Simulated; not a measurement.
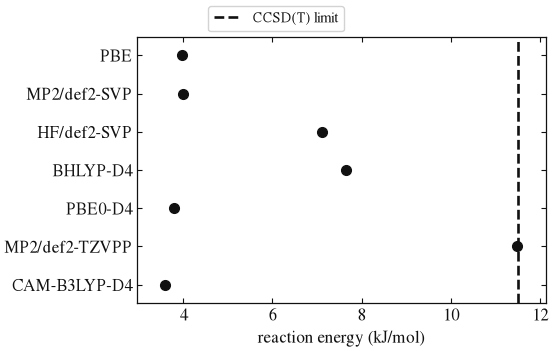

Electronic reaction energy of CH₄STe (SC[TeH]) + BH₃S (BS) → CH₅BS₂ (BSCS) + H₂Te ([TeH2]) (SMILES in brackets) at several levels (functionals in def2-TZVPP unless a basis is named), isolated molecules at PBE0-D4 triple-zeta geometries, minima by their frequencies, no zero-point or thermal terms. The line is frozen-core CCSD(T) at the basis limit (MP2 extrapolated from triple and quadruple zeta, plus CCSD(T) less MP2 in a smaller set). No dispersion term is added to PBE. The distance of MP2/def2-SVP, HF/def2-SVP and MP2/def2-TZVPP to the limit includes basis error. Core potentials past Kr.

What do zero-point energy and temperature add?

Answer. Zero-point change −4.3 kJ/mol; at 298.15 K and 1 bar the CCSD(T) limit plus thermal terms gives an enthalpy of reaction of 8.1 and a free energy of 10.7 kJ/mol (harmonic PBE0-D4 modes, ideal gas).

Give the values.

Answer.
```csv
level,kJ/mol,less CCSD(T) limit
PBE,4.0,−7.5
MP2/def2-SVP,4.0,−7.5
HF/def2-SVP,7.1,−4.4
BHLYP-D4,7.7,−3.8
PBE0-D4,3.8,−7.7
MP2/def2-TZVPP,11.5,0.0
CAM-B3LYP-D4,3.6,−7.9
CCSD(T) limit,11.5,0.0
```

Note: outer-core shells are correlated without core-valence functions, which makes the correlated values less sure; spin-orbit coupling is left out, and with Te it can shift these values; one conformer of each flexible molecule.
